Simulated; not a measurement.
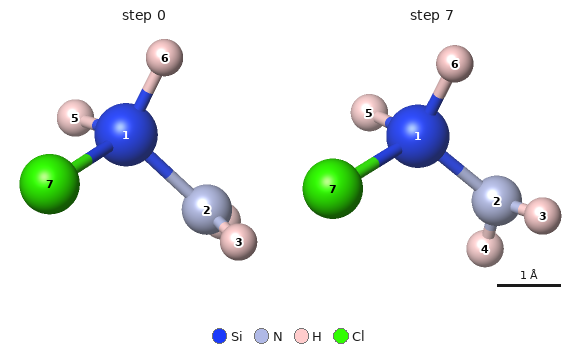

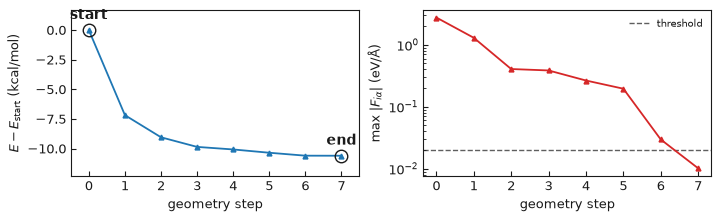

First and last geometry of a relaxation of SiNH4Cl, with the history of the run. The picture is a ball-and-stick view, seen from a free direction.

The run prepares the start of a later molecular dynamics calculation, from a guessed geometry.

Level of theory: RKS r2SCANh-D4/def2-SVP.

Input
```yaml
crystal:
  periodic: [false, false, false]
  atoms:
    - { symbol: Si, position_ang: [0.0, 0.0, 0.0] }
    - { symbol: "N", position_ang: [0.0, 0.0, 1.82] }
    - { symbol: H, position_ang: [-0.877, -0.2713, 2.35] }
    - { symbol: H, position_ang: [0.877, 0.2713, 2.35] }
    - { symbol: H, position_ang: [1.3768, 0.0, -0.4862] }
    - { symbol: H, position_ang: [-0.6877, 1.1914, -0.4862] }
    - { symbol: Cl, position_ang: [-1.0032, -1.7381, -0.7093] }
basis:
  gaussian: { orbitals: def2-SVP }
hamiltonian:
  xc: r2scanh
  dispersion: d4
relax:
  f_tol: 0.02
  max_steps: 40
output:
  orbitals: {}
```

Run as
```bash
dft run input.yaml --threads 2 --pin off --max-ram 3072MiB --backend cpu --events-out ev --progress --plain --runs-dir out
```

Did the run converge, and what did it change?

Answer. It converged. The energy falls by 10.6 kcal/mol in 7 geometry steps. Largest force component: 2.8 eV/Å at the start, 0.01 eV/Å at the end. The largest move after the best rigid fit is that of H4, 0.67 Å. Largest moves by element: H 0.67 Å, Cl 0.24 Å, N 0.17 Å, Si 0.07 Å. Some distances before and after: Si1–N2 1.820 → 1.711 Å, N2–H3 1.060 → 1.014 Å, Si1–Cl7 2.128 → 2.090 Å, Si1–H5 1.460 → 1.482 Å. Bond angles that change, for instance: H3–N2–H4 120.0° → 110.6°, N2–Si1–Cl7 109.5° → 115.1°, H5–Si1–H6 109.5° → 113.1°. The run took 17 s on 2 threads of Intel(R) Xeon(R) Platinum 8259CL CPU @ 2.50GHz (Skylake/Cascade Lake), with other jobs on the host, peak memory 0.17 GiB.

```tsv
step	E − E(0), kcal/mol	largest force component, eV/Å
0	0.00	2.7619
1	-7.18	1.3007
2	-9.04	0.4069
3	-9.85	0.3859
4	-10.07	0.2655
5	-10.35	0.1957
6	-10.59	0.0296
7	-10.60	0.0101
```
